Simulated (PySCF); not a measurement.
Run report: C₆H₆O, single-point calculation

- system: C₆H₆O, SMILES O=C1C=CCC=C1
- method: SVWN5/6-31G*, RKS (PySCF 2.14.0)

The geometry comes from this level: GFN2-xTB.

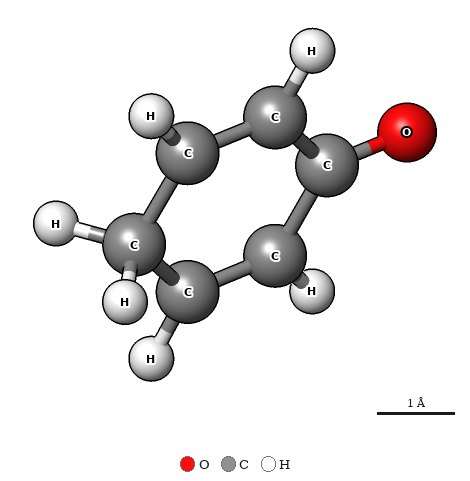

The structure as given in the input (ball-and-stick view, seen at an oblique angle).

### Input file (calc.py)
```python
from pyscf import gto, dft

system = gto.M(
    atom='''
O    1.113760  -1.693260   1.926530
C    0.628390  -0.955470   1.087730
C   -0.685060  -1.209570   0.479170
C   -1.218450  -0.403360  -0.436630
C   -0.541240   0.822670  -0.932610
C    0.786670   1.059930  -0.309630
C    1.315260   0.251570   0.606960
H   -1.196890  -2.098950   0.818050
H   -2.188520  -0.618740  -0.865720
H   -0.427200   0.762070  -2.022360
H   -1.187590   1.691900  -0.756650
H    1.317770   1.943140  -0.640610
H    2.283120   0.448060   1.045770
''',
    charge=0,
    spin=0,
    max_memory=1860,
    basis='6-31g*',
    verbose=3,
)

mf = dft.RKS(system, xc='svwn')
mf.grids.level = 5
mf.conv_tol = 1e-10
mf.kernel()
if not mf.converged:
    mf = mf.newton().run(mf.mo_coeff, mf.mo_occ)

energy = mf.e_tot
print('E = %.10f Eh' % energy)
```

Run on 1 thread of Intel Xeon @ 2.50GHz (Skylake/Cascade Lake), 189 GiB of memory available, shared host.

Launch command:
```bash
OMP_NUM_THREADS=1 python calc.py
```

### Log
```
converged SCF energy = -304.746306694504
E = -304.7463066945 Eh
```

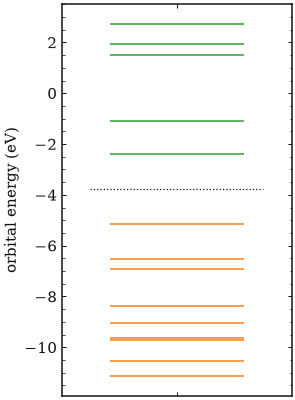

Orbital energies near the frontier; the dotted line parts filled from empty levels, and levels within 0.02 eV of each other stand side by side. Highest filled −5.13 eV, lowest empty −2.41 eV, 2.72 eV apart.

### Key numbers

```tsv
quantity	value
outcome	converged
total energy	−304.746307 hartree
basis functions	110
HOMO	−5.13 eV
LUMO	−2.41 eV
dipole moment	4.45 D
wall time	53 s
peak memory	0.41 GiB
```
